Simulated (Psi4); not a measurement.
**CH2O (SMILES [CH2][O]), step by step**

We compute a structure relaxation (U-wB97X-D/3-21G), then vibrational wavenumbers of CH2O. Input form: an ASE script.

The results are computed with Psi4 1.11.

**1. The structure to begin with**

The species is CH2O (4 atoms), meant as a triplet with charge 0. As SMILES, `[CH2][O]`. Geometry: relaxed at GFN2-xTB. The run starts from this shape.

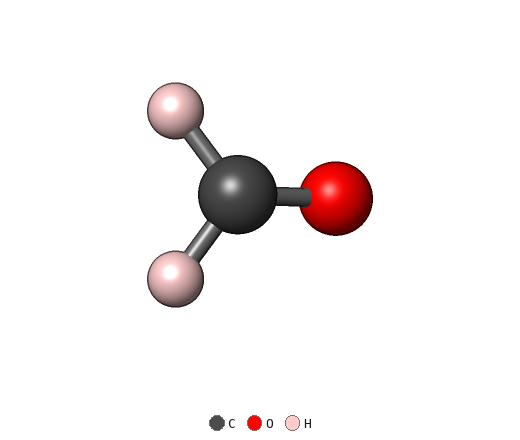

Viewed from a chosen angle; carbon dark grey, oxygen red, hydrogen pink.

**2. A structure relaxation at U-wB97X-D/3-21G (density fitting) (run 1)**

File ch2o.xyz:

```xyz
4
CH2O
C      0.053560    -0.032980    -0.216490
O      0.971140     0.673500     0.315200
H     -0.951980     0.417180    -0.270270
H     -0.072720    -1.057700     0.171560
```

File run.py:

```python
import numpy as np
from ase.calculators.psi4 import Psi4
from ase.io import read
from ase.optimize import LBFGS

mol = read('ch2o.xyz')
calc = Psi4(atoms=mol, method='wb97x-d', basis='3-21G', memory='1600MB', num_threads=1, charge=0, multiplicity=3, label='psi4-calc', reference='uks')
mol.calc = calc

opt = LBFGS(mol)
done = opt.run(fmax=0.05, steps=60)
print('converged:', done)
for s, p in zip(mol.symbols, mol.positions):
    print(f'{s:2s} {p[0]:12.6f} {p[1]:12.6f} {p[2]:12.6f}')
```

Run with:

```
python run.py
```

psi4-calc.dat:

```text
gradient() will perform analytic gradient computation.

   => Loading Basis Set <=

    Name: 3-21G
    Role: ORBITAL
    Keyword: BASIS

   => WB97X-D: Empirical Dispersion <=

    Chai and Head-Gordon Dispersion Correction

        s6 =       1.000000

         ---------------------------------------------------------
                                   SCF
                              UKS Reference
                        1 Threads,   1525 MiB Core
         ---------------------------------------------------------

  ==> Geometry <==

    Molecular point group: c1
    Full point group: C1

    Geometry (in Angstrom), charge = 0, multiplicity = 3:

       Center              X                  Y                   Z               Mass
    ------------   -----------------  -----------------  -----------------  -----------------
         C           -0.501797903804    -0.383566577343    -0.281672188055    12.000000000000
         O            0.501366325341     0.368031843646     0.230679142972    15.994914619570
         H           -1.453821264488     0.139144171448    -0.386123119815     1.007825032230
         H           -0.528404476503    -1.413015078832     0.078900209299     1.007825032230

  Running in c1 symmetry.

  Rotational constants: A =      8.74394  B =      1.07905  C =      0.97988 [cm^-1]
  Rotational constants: A = 262136.73410  B =  32349.12238  C =  29375.98454 [MHz]
  Nuclear repulsion =   28.965302232030457

  Charge       = 0
  Multiplicity = 3
  Electrons    = 16
  Nalpha       = 9
  Nbeta        = 7

  ==> Algorithm <==

  SCF Algorithm Type is DF.
  DIIS enabled.
  MOM disabled.
  Fractional occupation disabled.
  Guess Type is SAD.
  Energy threshold   = 1.00e-08
  Density threshold  = 1.00e-08
  Integral threshold = 1.00e-12

  ==> Primary Basis <==

  Basis Set: 3-21G
    Blend: 3-21G
    Number of shells: 14
    Number of basis functions: 22
    Number of Cartesian functions: 22
    Spherical Harmonics?: false
    Max angular momentum: 1

  ==> DFT Potential <==

   => LibXC <=

    Version 7.1.2

   => Composite Functional: WB97X-D <=

    wB97X-D Hyb-GGA Exchange-Correlation Functional

    Deriv               =              1
    GGA                 =           TRUE
    Meta                =          FALSE

    Exchange Hybrid     =           TRUE
    MP2 Hybrid          =          FALSE

   => Exchange-Correlation Functionals <=

    1.0000   wB97X-D range-separated functional

   => Exact (HF) Exchange <=

    0.7780            HF,LR [omega = 0.2000]
    0.2220               HF

   => LibXC Density Thresholds  <==

    XC_HYB_GGA_XC_WB97X_D:  1.00E-14

   => Molecular Quadrature <=

    Radial Scheme          =       TREUTLER
    Pruning Scheme         =           NONE
    Nuclear Scheme         =       TREUTLER

    Blocking Scheme        =         OCTREE
    BS radius alpha        =              1
    Pruning alpha          =              1
    Radial Points          =             75
    Spherical Points       =            302
    Total Points           =          86358
    Total Blocks           =            720
    Max Points             =            256
    Max Functions          =             22
    Weights Tolerance      =       1.00E-15

   => Loading Basis Set <=

    Name: (3-21G AUX)
    Role: JKFIT
    Keyword: DF_BASIS_SCF

  ==> Integral Setup <==

  DFHelper Memory: AOs need 0.003 GiB; user supplied 1.067 GiB.
  SCF_SUBTYPE=INCORE selected. In-core MEM_DF algorithm will be used.
  Using in-core AOs.

  ==> MemDFJK: Density-Fitted J/K Matrices <==

    J tasked:                   Yes
    K tasked:                   Yes
    wK tasked:                  Yes
    Omega:                2.000E-01
    Memory [MiB]:              1092
    Algorithm:                 Core
    Schwarz Cutoff:           1E-12
    Mask sparsity (%):       0.0000
    Fitting Condition:        1E-10

   => Auxiliary Basis Set <=

  Basis Set: (3-21G AUX)
    Blend: DEF2-UNIVERSAL-JKFIT
    Number of shells: 62
    Number of basis functions: 222
    Number of Cartesian functions: 222
    Spherical Harmonics?: false
    Max angular momentum: 4

  Cached 100.0% of DFT collocation blocks in 0.051 [GiB].

  Minimum eigenvalue in the overlap matrix is 4.3166760120E-02.
  Reciprocal condition number of the overlap matrix is 1.2675753805E-02.
    Using symmetric orthogonalization.

  ==> Pre-Iterations <==

  SCF Guess: Superposition of Atomic Densities via on-the-fly atomic UHF (no occupation information).

   -------------------------
    Irrep   Nso     Nmo
   -------------------------
     A         22      22
   -------------------------
    Total      22      22
   -------------------------

  ==> Iterations <==

                           Total Energy        Delta E     RMS |[F,P]|

   @DF-UKS iter SAD:  -113.04330990094117   -1.13043e+02   0.00000e+00
   @DF-UKS iter   1:  -113.69141260448032   -6.48103e-01   9.51248e-03 DIIS/ADIIS
   @DF-UKS iter   2:  -113.71369072202631   -2.22781e-02   6.08530e-03 DIIS/ADIIS
   @DF-UKS iter   3:  -113.72030446115791   -6.61374e-03   1.85007e-03 DIIS/ADIIS
   @DF-UKS iter   4:  -113.72138725211273   -1.08279e-03   9.31712e-04 DIIS/ADIIS
   @DF-UKS iter   5:  -113.72182313274993   -4.35881e-04   2.44303e-04 DIIS/ADIIS
   @DF-UKS iter   6:  -113.72190358628784   -8.04535e-05   6.17895e-05 DIIS
   @DF-UKS iter   7:  -113.72190965447075   -6.06818e-06   1.87766e-05 DIIS
   @DF-UKS iter   8:  -113.72190996366045   -3.09190e-07   3.11263e-06 DIIS
   @DF-UKS iter   9:  -113.72190997393248   -1.02720e-08   6.47629e-07 DIIS
   @DF-UKS iter  10:  -113.72190997419986   -2.67377e-10   1.03814e-07 DIIS
   @DF-UKS iter  11:  -113.72190997421184   -1.19798e-11   1.70751e-08 DIIS
   @DF-UKS iter  12:  -113.72190997421211   -2.70006e-13   3.11223e-09 DIIS
  Energy and wave function converged.

  ==> Post-Iterations <==

   Electrons on quadrature grid:
      Nalpha   =    9.0000003065 ; deviation = 3.065e-07
      Nbeta    =    6.9999999583 ; deviation = -4.171e-08
      Ntotal   =   16.0000002648 ; deviation = 2.648e-07

   @Spin Contamination Metric:   3.143877699E-03
   @S^2 Expected:                2.000000000E+00
   @S^2 Observed:                2.003143878E+00
   @S   Expected:                1.000000000E+00
   @S   Observed:                1.000000000E+00

    Orbital Energies [Eh]
    ---------------------

    Alpha Occupied:

       1A    -19.249182     2A    -10.284373     3A     -1.170178
       4A     -0.751185     5A     -0.597782     6A     -0.541892
       7A     -0.498762     8A     -0.439959     9A     -0.265957

    Alpha Virtual:

      10A      0.221031    11A      0.280126    12A      0.284303
      13A      0.776490    14A      0.794609    15A      0.854174
      16A      0.968661    17A      1.104909    18A      1.439468
      19A      1.541300    20A      1.575740    21A      1.665985
      22A      2.866806

    Beta Occupied:

       1A    -19.223772     2A    -10.274861     3A     -1.093429
       4A     -0.701399     5A     -0.538094     6A     -0.502691
       7A     -0.418893

    Beta Virtual:

       8A     -0.066899     9A      0.053723    10A      0.235946
      11A      0.303623    12A      0.316774    13A      0.794621
      14A      0.845694    15A      0.873975    16A      0.988314
      17A      1.123402    18A      1.466106    19A      1.585704
      20A      1.666909    21A      1.690867    22A      2.923465

    Final Occupation by Irrep:
              A
    DOCC [     7 ]
    SOCC [     2 ]
    NA   [     9 ]
    NB   [     7 ]

  @DF-UKS Final Energy:  -113.72190997421211

   => Energetics <=

    Nuclear Repulsion Energy =             28.9653022320304565
    One-Electron Energy =                -211.9503051016352799
    Two-Electron Energy =                  79.3700392580273189
    DFT Exchange-Correlation Energy =     -10.1067497599678280
    Empirical Dispersion Energy =          -0.0001966026667899
    VV10 Nonlocal Energy =                  0.0000000000000000
    Total Energy =                       -113.7219099742121102

  UHF NO Occupations:
  HONO-2 :    7  A 1.9992034
  HONO-1 :    8  A 1.0000000
  HONO-0 :    9  A 1.0000000
  LUNO+0 :   10  A 0.0007966
  LUNO+1 :   11  A 0.0004213
  LUNO+2 :   12  A 0.0002184
  LUNO+3 :   13  A 0.0000943

Computation Completed

Properties will be evaluated at   0.000000,   0.000000,   0.000000 [a0]

Properties computed using the SCF density matrix

 Multipole Moments:

 ------------------------------------------------------------------------------------
     Multipole            Electronic (a.u.)      Nuclear  (a.u.)        Total (a.u.)
 ------------------------------------------------------------------------------------

 L = 1.  Multiply by 2.5417464519 to convert [e a0] to [Debye]
 Dipole X            :          1.3214811           -1.8558671           -0.5343860
 Dipole Y            :          0.9045443           -1.1924467           -0.2879024
 Dipole Z            :          0.3893919           -0.2869037            0.1024882
 Magnitude           :                                                    0.6155972

 ------------------------------------------------------------------------------------

	total time  =          1 seconds =       0.02 minutes

         ------------------------------------------------------------
                                   SCF GRAD
         ------------------------------------------------------------

  ==> Geometry <==

    Molecular point group: c1
    Full point group: C1

    Geometry (in Angstrom), charge = 0, multiplicity = 3:

       Center              X                  Y                   Z               Mass
    ------------   -----------------  -----------------  -----------------  -----------------
         C           -0.501797903804    -0.383566577343    -0.281672188055    12.000000000000
         O            0.501366325341     0.368031843646     0.230679142972    15.994914619570
         H           -1.453821264488     0.139144171448    -0.386123119815     1.007825032230
         H           -0.528404476503    -1.413015078832     0.078900209299     1.007825032230

  Nuclear repulsion =   28.965302232030457

  ==> Basis Set <==

  Basis Set: 3-21G
    Blend: 3-21G
    Number of shells: 14
    Number of basis functions: 22
    Number of Cartesian functions: 22
    Spherical Harmonics?: false
    Max angular momentum: 1

  ==> DFJKGrad: Density-Fitted SCF Gradients <==

    Gradient:                    1
    J tasked:                  Yes
    K tasked:                  Yes
    wK tasked:                 Yes
    Omega:               2.000E-01
    Integrals threads:           1
    Memory [MiB]:             1144
    Schwarz Cutoff:          1E-12
    Fitting Condition:       1E-10

   => Auxiliary Basis Set <=

  Basis Set: (3-21G AUX)
    Blend: DEF2-UNIVERSAL-JKFIT
    Number of shells: 62
    Number of basis functions: 222
    Number of Cartesian functions: 222
    Spherical Harmonics?: false
    Max angular momentum: 4

  ==> DFT Potential <==

   => LibXC <=

    Version 7.1.2

   => Composite Functional: WB97X-D <=

    wB97X-D Hyb-GGA Exchange-Correlation Functional

    Deriv               =              1
    GGA                 =           TRUE
    Meta                =          FALSE

    Exchange Hybrid     =           TRUE
    MP2 Hybrid          =          FALSE

   => Exchange-Correlation Functionals <=

    1.0000   wB97X-D range-separated functional

   => Exact (HF) Exchange <=

    0.7780            HF,LR [omega = 0.2000]
    0.2220               HF

   => LibXC Density Thresholds  <==

    XC_HYB_GGA_XC_WB97X_D:  1.00E-14

   => Molecular Quadrature <=

    Radial Scheme          =       TREUTLER
    Pruning Scheme         =           NONE
    Nuclear Scheme         =       TREUTLER

    Blocking Scheme        =         OCTREE
    BS radius alpha        =              1
    Pruning alpha          =              1
    Radial Points          =             75
    Spherical Points       =            302
    Total Points           =          86358
    Total Blocks           =            720
    Max Points             =            256
    Max Functions          =             22
    Weights Tolerance      =       1.00E-15

  -Total Gradient:
     Atom            X                  Y                   Z
    ------   -----------------  -----------------  -----------------
       1       -0.000555092629    -0.000383066385    -0.000173484751
       2       -0.000185938878    -0.000098627331     0.000040812579
       3        0.000550048804    -0.000123596491     0.000153792246
       4        0.000139472745     0.000565158935    -0.000052562954

	total time  =          1 seconds =       0.02 minutes
```

The script printed:

```text
Step     Time          Energy          fmax
LBFGS:    0 hh:mm:ss    -3094.377873        3.640167
LBFGS:    1 hh:mm:ss    -3094.491671        0.907711
LBFGS:    2 hh:mm:ss    -3094.508701        0.395086
LBFGS:    3 hh:mm:ss    -3094.517161        0.415852
LBFGS:    4 hh:mm:ss    -3094.524211        0.477456
LBFGS:    5 hh:mm:ss    -3094.529209        0.262249
LBFGS:    6 hh:mm:ss    -3094.530324        0.080619
LBFGS:    7 hh:mm:ss    -3094.530562        0.057302
LBFGS:    8 hh:mm:ss    -3094.530669        0.055739
LBFGS:    9 hh:mm:ss    -3094.530792        0.035810
converged: True
C     -0.005903    -0.061031    -0.191964
O      0.997261     0.690567     0.320387
H     -0.957926     0.461679    -0.296415
H     -0.032510    -1.090480     0.168608
```

Run time: 26 s. Hardware: 1 thread of Intel Xeon 6975P-C (Granite Rapids), shared host; peak memory 0.37 GiB.

Steps, from the record of the run:

```
step  energy from the first frame kept (eV)  largest force (eV/Å)
   0                                 0.0000                3.6402
   1                                -0.1138                0.9077
   2                                -0.1308                0.3951
   3                                -0.1393                0.4158
   4                                -0.1463                0.4775
   5                                -0.1513                0.2622
   6                                -0.1525                0.0806
   7                                -0.1527                0.0573
   8                                -0.1528                0.0557
   9                                -0.1529                0.0358
```

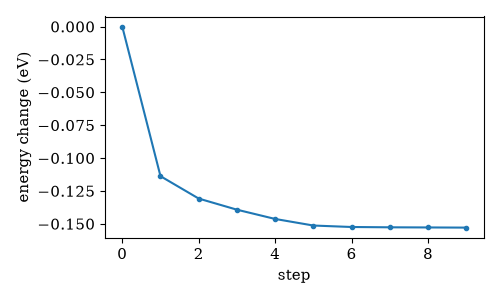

Energy along the run.

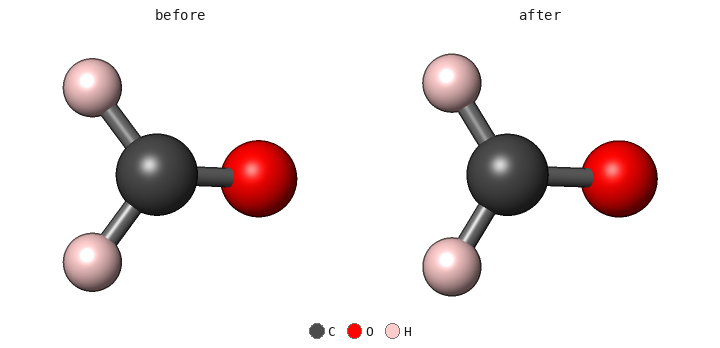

Before and after, at one scale.

After the run. Bond lengths: C1–O2 1.354 Å, C1–H3 1.091 Å, C1–H4 1.091 Å. Angles: O2–C1–H3 114.6°, O2–C1–H4 114.6°, H3–C1–H4 117.5°.

(Part 1 of 2 ends here.)
